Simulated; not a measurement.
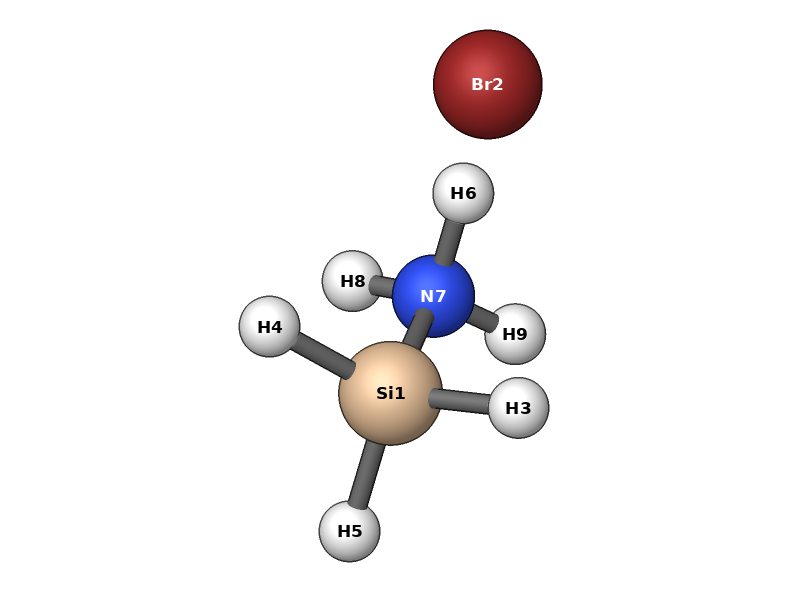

The questions are on Mulliken charges. Geometry: start. Level of theory: RKS PBE0-D4/def2-SVP.

List the Mulliken charges.

```
atom  value (e)
 Si1       0.36
 Br2      −0.59
  H3       0.00
  H4       0.00
  H5      −0.08
  H6       0.19
  N7      −0.26
  H8       0.18
  H9       0.18
```

Mulliken values depend strongly on the basis set and can even reverse the polarity of a bond.

Time and hardware: the PBE0-D4/def2-SVP run behind this (9 atoms in its input) needed 34 s on 4 threads of Arm Neoverse V2. The host was shared, so the time is rough. The program was a development build.
